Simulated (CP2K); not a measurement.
# 76SiO₂–24Li₂O (mol %) glass: distribution of bond angles

A 76SiO₂–24Li₂O (mol %) glass at 2.33 g/cm³. The cell comes from a melt at 4000 K, run with the pair potential of Pedone and co-workers (2006) and cooled to 300 K at 60 K/ps. After that cell and atoms were relaxed with PBE in CP2K.

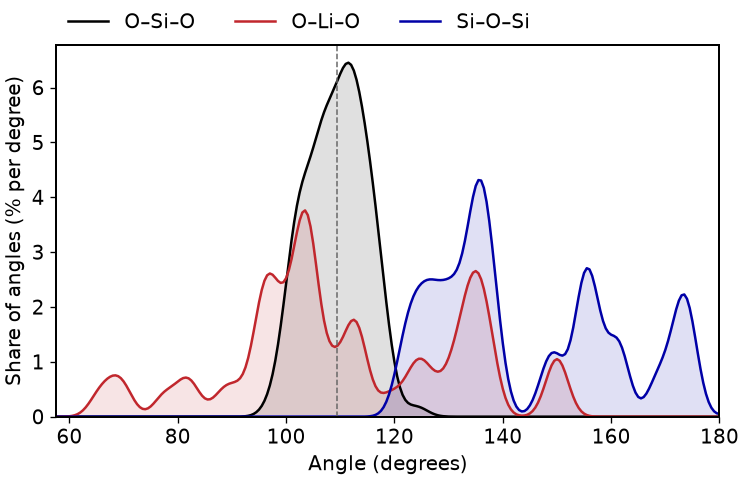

The O–Si–O angles average 109.3° with a standard deviation of 5.3°; every Si atom has four neighbours, and a regular tetrahedron has 109.5° (dashed). The O–Li–O angles average 110.3° with a standard deviation of 20.7°; 7 of the 12 Li atoms have four neighbours, 4 three and 1 two, counted to 2.6 Å. The Si–O–Si angles average 144.5° with a standard deviation of 16.6°. The curves are smoothed by 2°.

Values given without a source come from calculations.

The run (CP2K, relaxation, PBE, Li12Si19O44, 75 atoms, k-mesh 1×1×1, basis DZVP-MOLOPT-SR-GTH) took 9.5 min on 8 MPI ranks of Arm Neoverse V2, shared host.
